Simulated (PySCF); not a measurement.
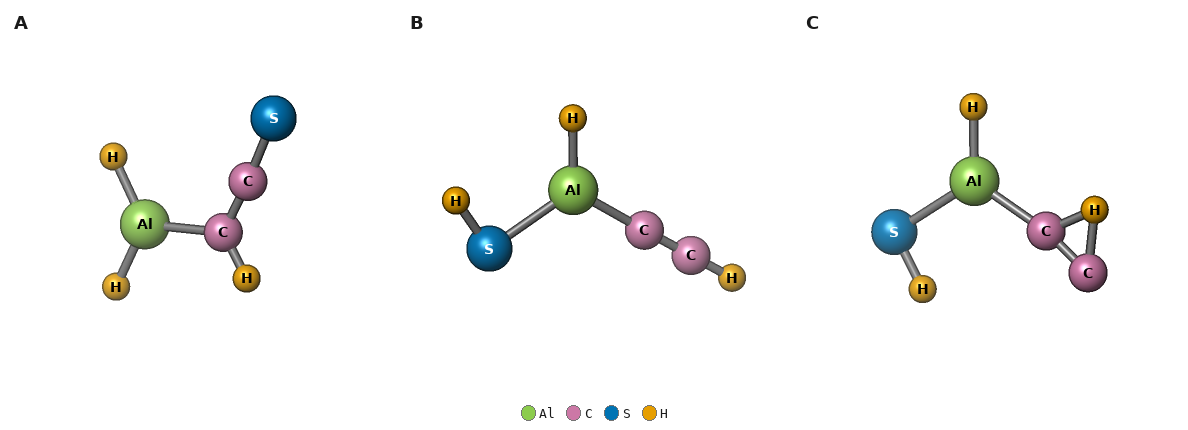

3 stationary structures of one formula. Geometries: PBE-D4/def2-SVP. Electronic energies: PBE-D4/def2-SVP (PySCF 2.14.0), without zero-point energy. No frequency run is at hand to confirm each as a minimum. Each is one conformer, not always the lowest.

Which structure is the most stable?

B is lowest (Cs); A lies 11.7 kcal/mol above it (Cs), C lies 43.5 kcal/mol above it (Cs).

Run times: 3 timed runs behind this (inputs of 7 atoms) took 67 s to 3.8 min of wall time each, on 2 threads of Intel Xeon 6975P-C or Intel Xeon at 2.6 GHz. The hosts were shared with other jobs, which can slow a run.
